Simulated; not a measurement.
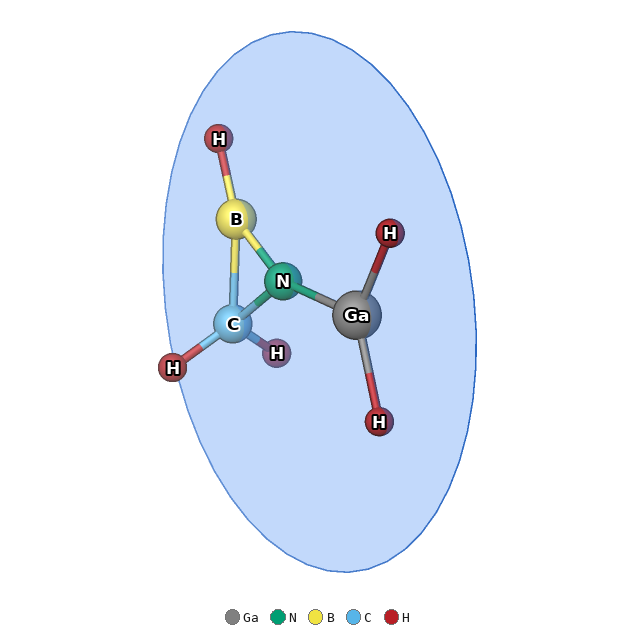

All proper rotation axes (lines) and mirror planes (discs) of the structure are drawn in. Atoms fade into the background with distance from the viewer. The computed structure is the end point of a PBE0-D4/def2-TZVP optimisation.

### Name the symmetry elements and the point group.

It has 1 mirror plane. Point group Cs. The group has 2 operations. The geometry is achiral, and symmetry allows a dipole moment.

Cost: a run of the PBE0-D4/def2-TZVP relaxation behind this (9 atoms in its input) took 68 s on 2 threads of Arm Neoverse V1. The host was shared with other jobs. The program was a development build.
